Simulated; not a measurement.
# A low-energy model for Te2Mo (1T sheet): bands, U and J

How strongly is the local Coulomb interaction screened in Te2Mo (1T sheet)?

Program: an electronic-structure code. Level of theory: non-magnetic PBEsol, then constrained RPA, plane waves, PAW. Results are calculated unless marked as measured.

## 1. The starting structure

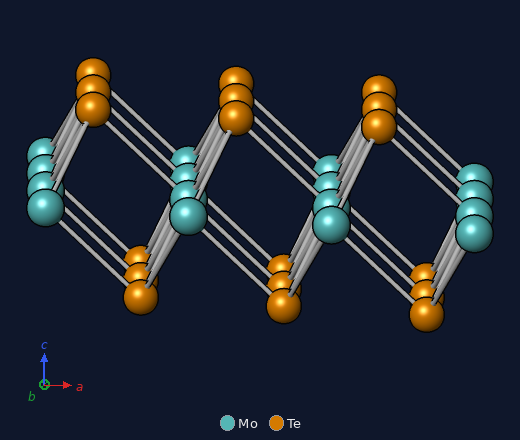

The starting structure, seen nearly edge on (molybdenum teal, tellurium orange). 3×3×1 cells are drawn. Some periodic images of atoms are drawn too.

The cell holds 3 atoms: 1 Mo and 2 Te. Cell: a = 3.425 Å, b = 3.425 Å, c = 30.489 Å, α = 90.0°, β = 90.0°, γ = 120.0°. Vacuum lies along c.

The structure was relaxed with PBEsol. The structure was generated from a model, not taken from a measurement. The runs that relaxed it are not among those shown. The program's search for lower electronic states was switched off, so nothing shows that the state found is the lowest. Spin-orbit coupling is left out unless a step names it. The default PAW set here is soft_2. Its files were made with PBE. The Coulomb interaction is cut off across the vacuum.

## 2. PBEsol bands and orbital weights

This step: DFT, PBEsol, plane waves, PAW.

input.yaml

```yaml
crystal:
  lattice:
    - [0.0, 2.42154491, 2.42154491]
    - [2.42154491, -2.42154491, 0.0]
    - [17.60259385, 17.60259385, -17.60259385]
  atoms:
    - { symbol: Mo, position: [0.0, 0.0, 0.3172382753] }
    - { symbol: Te, position: [0.3333333333, 0.6666666667, 0.3785015769] }
    - { symbol: Te, position: [0.6666666667, 0.3333333333, 0.2559749737] }
  periodic: [true, true, false]
kpoints:
  mp_grid: { grid: [12, 12, 1] }
  band_path:
    path:
      - [0.0, 0.0, 0.0]
      - [0.5, 0.0, 0.0]
      - [0.33333333, 0.33333333, 0.0]
      - [0.0, 0.0, 0.0]
    npoints: 10
hamiltonian:
  xc: pbesol
scf:
  occupations: { method: gaussian, width: 0.08 }
  n_extra_bands: 19
  max_iter: 150
  lower_state_search: "off"
output:
  eigenvalues: true
  forces: true
  stress: true
  fatbands: true
  write_density: true
  write_potential: true
  elf: true
  volumetric_format: npy
```

Started as:

```bash
$ dft run input.yaml --threads 4 --pin off --max-ram 14745MiB --backend cpu --events-out ev --progress --plain --runs-dir out
```

Numbers of over 12 decimals in the logs are rounded to 6 here.

Output:

```text
scf.n_extra_bands = 19 over 23 filled bands (N_el = 46.0): the run solves 42 bands
Engine: dft, aarch64-unknown-linux-gnu
Pseudopotentials: kind: paw
Pseudopotential: Mo, paw, valence charge 14, recommended cutoff 420 eV (normal), Mo.paw
Pseudopotential: Te, paw, valence charge 16, recommended cutoff 420 eV (normal), Te.paw
Functional definition: PBEsol
  exchange = pbesol_x
  correlation = pbesol_c
Crystal: 3 atoms, lattice volume = 309.658 Å³
Basis set: ecut = 420 eV, 6041 PW (Γ), exchange–correlation on 48×48×432 points (8 copies of the dense FFT grid, shifted against one another)
Bands: 42, of which v1, the nominal top of the filled ones, is band 23 counted from 1 (22 counted from 0)
Symmetry: 12 space group operations
Space group: P-3m1 (ITA 164), of the structure as read, at distance tolerance 6.8e-5 Å
k-points: 19 of 144
Non-local potential: Mo, projectors of the file, l = 0: 3, l = 1: 2, l = 2: 2, l = 3: 1
Non-local potential: Te, projectors of the file, l = 0: 2, l = 1: 2, l = 2: 2, l = 3: 2
PAW form: soft (Blöchl's): semilocal exchange-correlation on the pseudo side does not see the compensation charge
PAW frozen core: Mo, regenerated for the run's functional, and the local potential with it (the file was generated under x = pbe(κ = 0.804, μ = 0.219515), c = pbe(β = 0.066725))
PAW frozen core: Te, regenerated for the run's functional, and the local potential with it (the file was generated under x = pbe(κ = 0.804, μ = 0.219515), c = pbe(β = 0.066725))
PAW one-centre angular grid: Mo, 590 points (default); XC on 64 Gauss nodes
PAW one-centre angular grid: Te, 590 points (default); XC on 64 Gauss nodes
Initial density: superposition of atomic densities (neutral atoms: chi_scale 0, normalization atom), corrected by the library's trained network
Initial wavefunctions: pseudopotential atomic-orbital guess
Functional: x = pbesol(κ = 0.804, μ = 0.123457), c = pbesol(β = 0.046)
SCF iter   1: F=—  HF=-18700.777359 eV  |F-HF|=—  |Δ(HF+E_count)|=         —  Δρ=2.35e-3  dr2=2.26e-2  ethr=1.77e-3  ⟨swp⟩=13.3  Hψ=6144  notcnv=0  defer=141
preconditioner: auto → LDOS  [insulator: Δε(μ)=0.155 eV  Ē_g=11.792 eV  σ=0.080 eV  W_gap=0.77  n_scr=18 (ndim 8)  ℏωp=9.0 eV  f_vac=0.741  D(μ)=0.96/eV (n_scr^D=6)  ε∞_Penn≈1.6  β→1.0]
SCF iter   2: F=—  HF=-18700.777775 eV  |F-HF|=—  |Δ(HF+E_count)|=   4.16e-4  Δρ=1.66e-3  dr2=1.34e-2  ethr=4.91e-5  ⟨swp⟩=3.5  Hψ=1900  notcnv=0  defer=241
SCF iter   3: F=—  HF=-18700.773668 eV  |F-HF|=—  |Δ(HF+E_count)|=   4.11e-3  Δρ=3.87e-4  dr2=6.39e-4  ethr=2.92e-5  ⟨swp⟩=3.4  Hψ=1444  notcnv=0  defer=241
SCF iter   4: F=—  HF=-18700.773511 eV  |F-HF|=—  |Δ(HF+E_count)|=   1.57e-4  Δρ=6.45e-5  dr2=1.53e-5  ethr=1.39e-6  ⟨swp⟩=3.1  Hψ=1160  notcnv=0  defer=241
SCF iter   5: F=—  HF=-18700.773506 eV  |F-HF|=—  |Δ(HF+E_count)|=   4.97e-6  Δρ=2.08e-5  dr2=5.23e-6  ethr=3.32e-8  ⟨swp⟩=3.9  Hψ=1214  notcnv=0  defer=241
SCF iter   6: F=—  HF=-18700.773506 eV  |F-HF|=—  |Δ(HF+E_count)|=   5.58e-7  Δρ=5.66e-6  dr2=1.30e-7  ethr=1.14e-8  ⟨swp⟩=2.6  Hψ=838  notcnv=0  defer=241
SCF iter   7: F=-18700.773507 eV  HF=-18700.773507 eV  |F-HF|=2.87e-8  |Δ(HF+E_count)|=   9.18e-8  Δρ=1.42e-6  dr2=5.60e-9  ethr=2.17e-10  ⟨swp⟩=32.2  Hψ=10053  notcnv=0
SCF 1 converged in 7 iterations: F = -18700.773507 eV  dr2 = 5.60e-9
  greatest PAW one-centre occupation: 0.999 electrons in one spin orbital (limit 2), on the Mo atom at site 0 (counted from 0), in its partial waves of l = 0
NSCF: frozen V_eff on 31 k-points
SCF converged after 7 iterations
Free energy (F): -18700.773507 eV
Harris-Foulkes:  -18700.773507 eV  (|F-HF|=2.87e-8)
Internal energy: -18700.770408 eV  (E = F + TS)
E sigma→0 (E₀):  -18700.771957 eV
Entropy (-TS):   -0.003099 eV (-1.033 meV/atom)
Fermi energy:    -4.239417 eV
--- Per-component energies (eV) ---
  E_band       = -1363.115474
  E_kinetic    = 805.854844
  E_local      = -111210.314424  (includes V_loc(G=0)·N_el)
  E_nonlocal   = -469.536672
  E_hartree    = 55428.016767
  E_xc         = -430.081992
  E_vxc        = -438.042707  (∫ρ·V_xc dr)
  E_paw        = -12314.367359  (= ΣΔE_a)
  E_vpaw       = -907.113343  (= ΣTr[D̂ρ^β])
  E_aug_tail   = -0.000325  (compensation charges beyond the density's cutoff)
  E_ewald      = 49488.699822
  E_core_change = 0.958930  (= ΣΔE_core)
  E_smearing   = -0.003099  (= −TS)
  E_closure    = -0.000000  (closes the sum)
  Σ components = -18700.773507   (vs F -18700.773507, Δ=0.00e0)
--- Forces (eV/Å), atoms counted from 1 ---
  atom   1  Mo     0.00000000     0.00000000     0.00000000
  atom   2  Te    -0.00538805    -0.00538805     0.00538805
  atom   3  Te     0.00538805     0.00538805    -0.00538805
  max |Σ_I F_I| component: 2.60e-18 eV/Å
--- 2D stress c σ (N/m, compression-positive) ---
        0.090650      -0.045325       0.045325
       -0.045325       0.090650       0.045325
        0.045325       0.045325       0.090650
  P = ½ c Tr σ = 0.1360 N/m
--- Band table (eV; the first three rows and the last of 19) ---
  k-point 0: bands = [... 19 lower, -6.6233, -5.7585, -4.9650, -4.9650, -2.4989, -2.4989, -0.6743 (-0.6767°), -0.4334 (-0.4410°), ... 15 higher]
  k-point 1: bands = [... 19 lower, -6.4507, -5.7608, -5.1457, -5.0881, -2.9751, -2.4855, -1.1122 (-1.1122°), -0.5801 (-0.5801°), ... 15 higher]
  k-point 2: bands = [... 19 lower, -6.5045, -6.0261, -5.4974, -5.2932, -3.6017, -2.5760, -2.1232, -0.8870 (-0.8870°), ... 15 higher]
  k-point 18: bands = [... 19 lower, -8.1648, -7.3815, -7.3815, -4.1322, -4.1322, -3.4885, -1.7049, -1.7049, ... 15 higher]
  ° read free of the cell's end (the report's vacuum.weakly_bound_levels)
```

It took 11 s on 4 threads of Arm Neoverse V1, shared host; peak memory 0.76 GiB; 41 s of CPU time.

Reading the cycles: dr2 is the Hartree energy of the density residual (eV), the measure of convergence; HF is the Harris–Foulkes estimate of the energy, which meets the free energy F at convergence.

Electronic bands along the path, in eV, zero at the Fermi level:

```tsv
point	band 20	band 21	band 22	band 23	band 24	band 25	band 26	band 27
Γ	-2.38	-1.52	-0.73	-0.73	1.74	1.74	3.57	3.81
M	-2.86	-2.40	-2.06	-0.51	0.90	1.06	3.04	3.09
K	-3.93	-3.14	-3.14	0.11	0.11	0.75	2.53	2.53
Γ	-2.38	-1.52	-0.73	-0.73	1.74	1.74	3.57	3.81
```

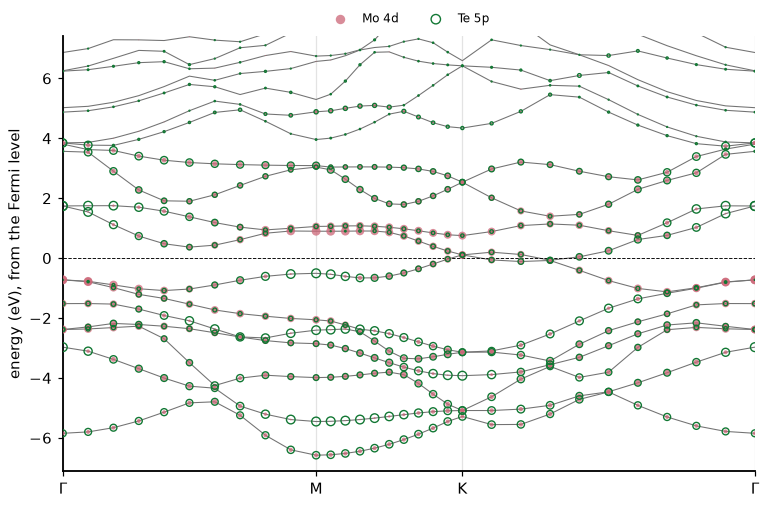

Electronic bands along the path; dots are coloured as in the legend, and their area grows with the weight.

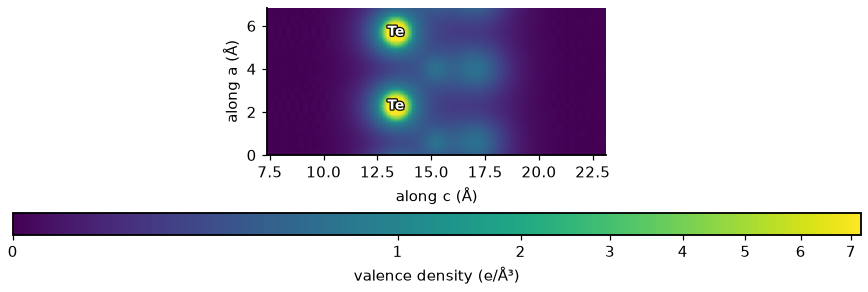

Valence density in the ca plane at fractional y = 0.333, with atoms of Te within 0.2 Å of it. It is the smooth field of the valence electrons, not physical close to the nuclei. The colour scale is stretched toward low values. The far vacuum is left out of the map.

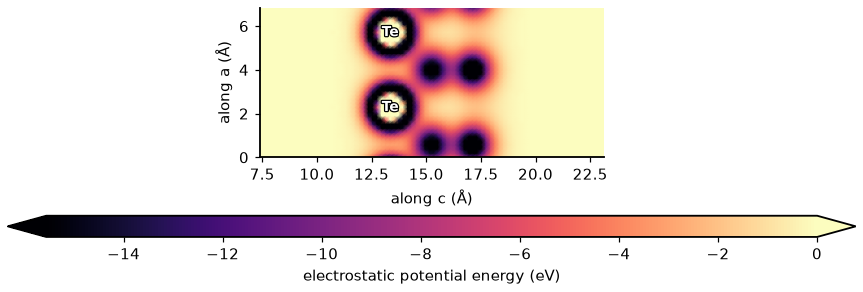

Electrostatic potential energy in the ca plane at fractional y = 0.333, with atoms of Te within 0.2 Å of it. With pseudopotentials it is smooth inside the atoms' cores, unlike the true potential. The far vacuum is left out of the map.

## 3. Constrained RPA: Mo t2g + anion p, bands v7 to c2, 6×6×1 mesh, medium accuracy

Constrained RPA screens the interaction with every transition except those inside the target bands, which a later many-body model would treat itself.

This step: constrained RPA on PBEsol, plane waves, PAW.

input.yaml, the sections that differ from step 2:

```yaml
kpoints:
  mp_grid: { grid: [12, 12, 1] }
output:
  crpa:
    kmesh: [6, 6, 1]
    target_bands: [v7, c2]
    projections:
      - { species: Mo, l: d, shell: 4, orbitals: [dxz, dyz, dxy] }
      - { species: Te, l: p, shell: 5 }
  local_orbitals:
    kmesh: [12, 12, 1]
    orbitals:
      - { species: Mo, l: d, shell: 4, orbitals: [dxz, dyz, dxy] }
      - { species: Te, l: p, shell: 5 }
    window: { bands: [v7, c2] }
    seedname: lo
# crystal, hamiltonian, scf: as in step 2
```

Output:

```text
[...]
Crystal: 3 atoms, lattice volume = 309.658 Å³
Basis set: ecut = 420 eV, 6041 PW (Γ)
Bands: 42, of which v1, the nominal top of the filled ones, is band 23 counted from 1 (22 counted from 0)
[... 1 set-up line as in the run before ...]
[...]
k-points: 19 of 144
[...]
SCF iter   1: F=—  HF=-18700.777348 eV  |F-HF|=—  |Δ(HF+E_count)|=         —  Δρ=2.35e-3  dr2=2.26e-2  ethr=1.77e-3  ⟨swp⟩=13.3  Hψ=6144  notcnv=0  defer=141
[...]
SCF iter   7: F=-18700.773519 eV  HF=-18700.773519 eV  |F-HF|=8.34e-9  |Δ(HF+E_count)|=   4.90e-8  Δρ=1.40e-6  dr2=5.32e-9  ethr=2.17e-10  ⟨swp⟩=20.9  Hψ=6441  notcnv=0
SCF 1 converged in 7 iterations: F = -18700.773519 eV  dr2 = 5.32e-9
[...]
NSCF: frozen V_eff on 22 k-points
[...]
cRPA screening: q 1/36
cRPA screening: q 2/36
cRPA screening: q 6/36 (q-point 3)
cRPA screening: q 10/36 (q-point 4)
cRPA screening: q 12/36 (q-point 8)
cRPA screening: q 14/36 (q-point 9)
cRPA screening: q 18/36 (q-point 10)
cRPA screening: q 22/36 (q-point 11)
cRPA screening: q 26/36 (q-point 12)
cRPA screening: q 28/36 (q-point 15)
cRPA screening: q 30/36 (q-point 16)
cRPA screening: q 34/36 (q-point 17)
cRPA screening: q 36/36 (q-point 22)
SCF converged after 7 iterations
Free energy (F): -18700.773519 eV
[...]
Internal energy: -18700.770420 eV  (E = F + TS)
E sigma→0 (E₀):  -18700.771969 eV
Entropy (-TS):   -0.003099 eV (-1.033 meV/atom)
Fermi energy:    -4.239375 eV
[...]
--- Band table (eV; the first three rows and the last of 19) ---
  k-point 0: bands = [... 19 lower, -6.6232, -5.7585, -4.9649, -4.9649, -2.4989, -2.4989, -0.6739, -0.4343, ... 15 higher]
  k-point 1: bands = [... 19 lower, -6.4506, -5.7607, -5.1457, -5.0881, -2.9750, -2.4854, -1.1121, -0.5801, ... 15 higher]
  k-point 2: bands = [... 19 lower, -6.5044, -6.0261, -5.4974, -5.2931, -3.6016, -2.5760, -2.1231, -0.8869, ... 15 higher]
  k-point 18: bands = [... 19 lower, -8.1648, -7.3814, -7.3814, -4.1322, -4.1322, -3.4884, -1.7049, -1.7049, ... 15 higher]
  the weakly bound empty levels are not read free of the cell's end (no_gap_told)
--- cRPA (band scheme, projected local orbitals): target bands 17..25 (1-based), 9 Wannier function(s), 6×6×1 mesh, 50 bands' worth read of 55 solved, ecut_chi 136.0 eV, v(q+G=0) probe_charge, pair densities all_electron ---
  χ-basis size per q: N_G = 1109..1155
  window electrons = 14.0000, filled by tetrahedron_uncorrected; constrained ε̄⁻¹(q = 0, 0) head = 0.577254; min gauge Gram eig = 0.2124
  Kanamori averages over each shell's own Wannier functions (sites counted from 0, functions from 1):
  Each shell's averages of U are screened by what lies outside the whole window alone: parameters of one model of all the shells.
    Site 0, 4D, 3 of 5 d orbitals (Wannier functions 1, 2, 3; wannier90's mr 2, 3, 5):
      screened: U = 3.4403 eV, U' = 2.7211 eV, J = 0.3446 eV
      screened, to within: U = 7.0e-3 eV, U' = 7.0e-3 eV, J = 5.6e-4 eV
      bare: V = 12.5022 eV, V' = 11.4981 eV, J = 0.4810 eV
    Site 1, 5P, 3 of 3 p orbitals (Wannier functions 4, 5, 6; wannier90's mr 1, 2, 3):
      screened: U = 3.2015 eV, U' = 2.4736 eV, J = 0.2418 eV
      screened, to within: U = 7.5e-3 eV, U' = 7.5e-3 eV, J = 6.5e-4 eV
      bare: V = 9.1736 eV, V' = 7.7853 eV, J = 0.4161 eV
    Site 2, 5P, 3 of 3 p orbitals (Wannier functions 7, 8, 9; wannier90's mr 1, 2, 3):
      screened: U = 3.2015 eV, U' = 2.4736 eV, J = 0.2418 eV
      screened, to within: U = 7.5e-3 eV, U' = 7.5e-3 eV, J = 6.5e-4 eV
      bare: V = 9.1736 eV, V' = 7.7853 eV, J = 0.4161 eV
  Hermiticity witness max|P − P†| over intra, direct and exchange elements: 1.60e-14 eV (screened), 1.78e-15 eV (bare)
  Reality witness max|Im| over intra, direct and exchange elements: 1.46e-12 eV (screened), 3.76e-12 eV (bare)
```

Elapsed: 7.4 min, on 4 threads; peak memory 2.1 GiB; 29 min of CPU time.

Numbers from this step:

```
U                                                 : 3.440 eV
U prime (inter-orbital)                           : 2.721 eV
J                                                 : 0.3446 eV
bare V                                            : 12.50 eV
bare J                                            : 0.4810 eV
stated bound on U                                 : 0.006971 eV
U over bare V                                     : 0.2752
electrons in the window                           : 14.00
head of the constrained inverse dielectric matrix : 0.5773
least eigenvalue of the projection's overlap      : 0.2124
target functions                                  : 9
bands in the sums                                 : 50
r.m.s. miss of the model bands                    : 0.007437 eV
width of the target bands                         : 8.334 eV
weight of the projected orbitals in the window    : 0.9459
```

On the Mo t2g shell, screening brings the on-site interaction from 12.5 eV down to U = 3.44 eV.

Kanamori averages over each shell's functions. Crpa shells, by row:

```tsv
site	element	shell	orbitals	U (eV)	U' (eV)	J (eV)	bare V (eV)	bare V' (eV)	bare J (eV)	bound on U (eV)
1	Mo	4D	3	3.44	2.721	0.3446	12.5	11.5	0.481	0.006971
2	Te	5P	3	3.201	2.474	0.2418	9.174	7.785	0.4161	0.007426
3	Te	5P	3	3.201	2.474	0.2418	9.174	7.785	0.4161	0.007426
```

Projected local orbitals of the target window. Electronic bands along the path, in eV, zero at the Fermi level; # counts the bands kept:

```tsv
point	#4	#5	#6	#7	#8	#9
Γ	-2.38	-1.52	-0.73	-0.73	1.74	1.74
M	-2.86	-2.40	-2.06	-0.51	0.90	1.06
K	-3.93	-3.14	-3.14	0.11	0.11	0.75
Γ	-2.38	-1.52	-0.73	-0.73	1.74	1.74
```

The same for Kohn-Sham, solved directly:

```tsv
point	#4	#5	#6	#7	#8	#9
Γ	-2.38	-1.52	-0.73	-0.73	1.74	1.74
M	-2.86	-2.40	-2.06	-0.51	0.90	1.06
K	-3.93	-3.14	-3.14	0.11	0.11	0.75
Γ	-2.38	-1.52	-0.73	-0.73	1.74	1.74
```

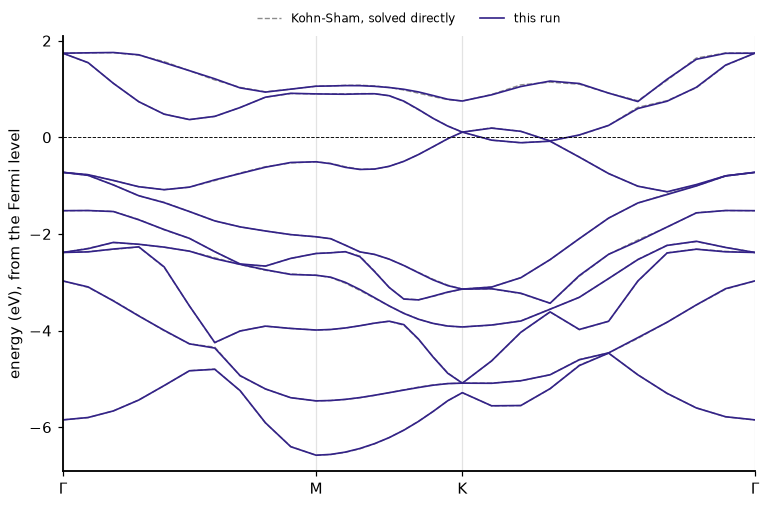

Electronic bands along the path; dashed: Kohn-Sham, solved directly.

Onsite levels, by row:

```tsv
orbital	level less Fermi level (eV)
Mo1 dxz	-1.108
Mo1 dyz	-1.108
Mo1 dxy	-1.108
Te2 pz	-2.824
Te2 px	-2.824
Te2 py	-2.824
Te3 pz	-2.824
Te3 px	-2.824
Te3 py	-2.824
```

Largest distinct elements between sites. Hoppings, by row:

```tsv
from	to	cell	distance (Å)	t (eV)
Mo1 dxz	Te3 pz	-1 -1 0	2.72	0.8592
Te3 pz	Te2 pz	-1 -1 0	5.44	0.7344
Mo1 dxz	Mo1 dxz	1 1 0	3.425	-0.5469
Te2 py	Te2 px	0 -1 0	3.425	-0.4669
Te2 px	Te2 px	0 1 0	3.425	0.3972
Te3 px	Te3 pz	1 1 0	3.425	0.3473
Te3 px	Te2 px	1 0 0	4.227	0.3088
Te3 pz	Mo1 dxz	0 0 0	2.72	-0.2365
Mo1 dxy	Mo1 dyz	-1 -1 0	3.425	0.2331
Mo1 dxy	Mo1 dxy	-1 0 0	3.425	0.1606
Te2 pz	Te3 px	0 0 0	4.227	0.1514
Te3 pz	Te2 pz	-2 -1 0	8.048	0.1027
```

## 4. What came out

```
Mo t2g + anion p : U 3.44 eV, U′ 2.72 eV, J 0.34 eV, bare V 12.5 eV
method           : constrained RPA on non-magnetic PBEsol, 6×6×1 mesh, static; search for lower states off
```

In words: For Mo t2g + anion p, screening cuts the on-site interaction from 12.50 eV to 3.44 eV (28 %), while J goes only from 0.48 eV to 0.34 eV: the monopole is screened far more than the multipoles. U − 2J differs from U′ by +0.03 eV, so the Kanamori relation holds well. The parent state is non-magnetic and the interaction static (zero frequency); U depends on the window and the orbitals, so it belongs to this model alone. The bands cross the Fermi level under this constraint, which need not be the crystal's state: magnetic order, correlation or a lattice distortion may open a gap. A window that holds the anion p bands defines a model with explicit ligands; its U belongs to that model and is not the U of DFT+U.

[Paths, hosts, dates, memory and timing lines, banners, echoed tables and standing remarks are left out of the program output.]

[Logs are printed without paths, hosts, clocks, repeated set-up lines and the standing remarks that a program may print on its own settings, such as how far it seeks lower states.]

[Runs of the session that timed out or met a known fault of the program may be left out.]

[Hosts, paths, dates, database ids (printed as entryN), source tags and the programs' standing remarks are cut or masked in the printed files.]
